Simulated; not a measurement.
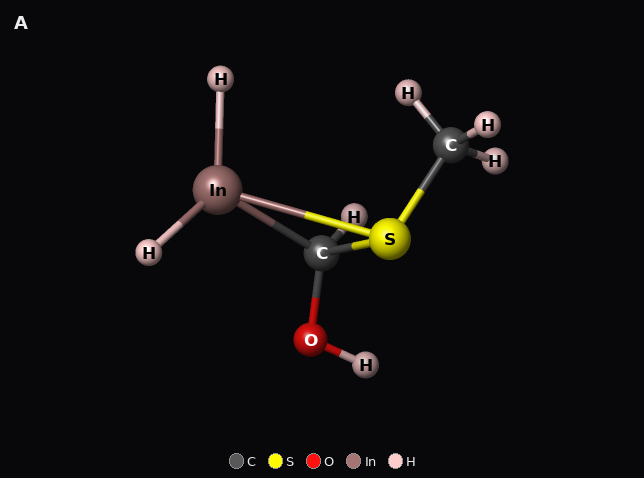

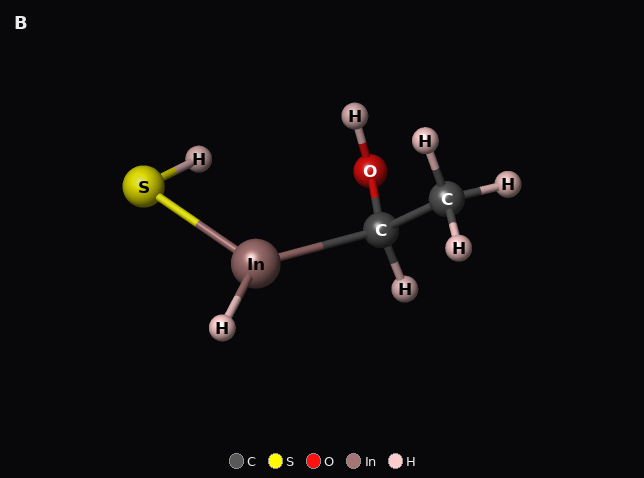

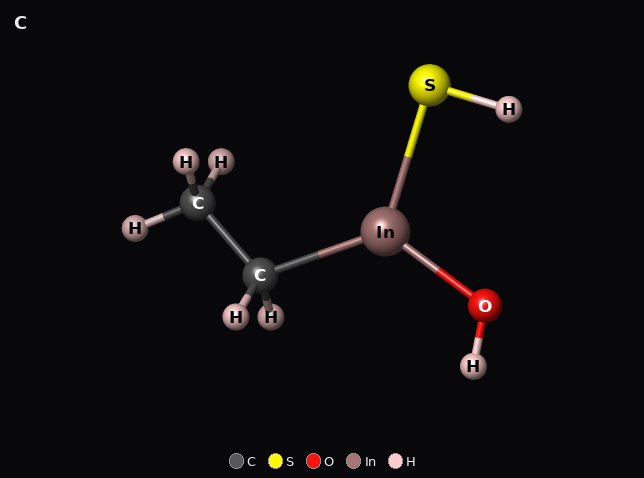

3 stationary structures of one formula. Geometries: PBE0-D4/def2-TZVP. Electronic energies: B3LYP-D4/def2-TZVPP, without zero-point energy. No frequency run is at hand to confirm each as a minimum. Each is one conformer, not always the lowest.

Which structure is the most stable?

Answer. C is lowest; B lies 1.276 eV above it, A lies 2.758 eV above it.

Cost: 3 timed runs behind this (B3LYP-D4/def2-TZVPP single point) took 2.6 to 4.3 s of wall time each, on one NVIDIA H100 GPU, with 2 threads of AMD EPYC 7R13. Shared hosts and GPUs; development build.
